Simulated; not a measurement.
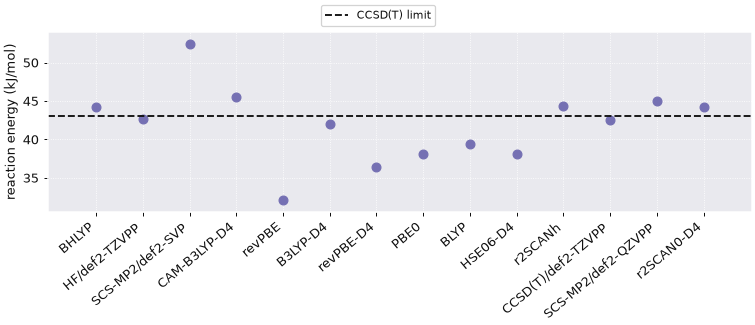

Electronic reaction energy of CH₄BFOS (OBC(F)S) + CH₆OSi (C[SiH2]O) → CH₇BO₂Si (C[SiH](O)BO) + CH₃FS (FCS) (SMILES in brackets) at several levels (functionals in def2-TZVPP unless a basis is named), isolated molecules at PBE0-D4 triple-zeta geometries, minima by their frequencies, no zero-point or thermal terms. The line is frozen-core CCSD(T) at the basis limit (MP2 extrapolated from triple and quadruple zeta, plus CCSD(T) less MP2 in a smaller set). No dispersion term is added to BHLYP, revPBE, PBE0, BLYP and r2SCANh. The distance of SCS-MP2/def2-SVP, CCSD(T)/def2-TZVPP and SCS-MP2/def2-QZVPP to the limit includes basis error.

**Which level comes closest to the line (CCSD(T) limit), and which misses most?**

Closest HF/def2-TZVPP (42.7 kJ/mol), against 43.0 kJ/mol; farthest revPBE (32.2 kJ/mol).

**What range do the values span, the line included?**

From 32.2 kJ/mol (revPBE) to 52.4 kJ/mol (SCS-MP2/def2-SVP).

Known limits of this run: one conformer of each flexible molecule.
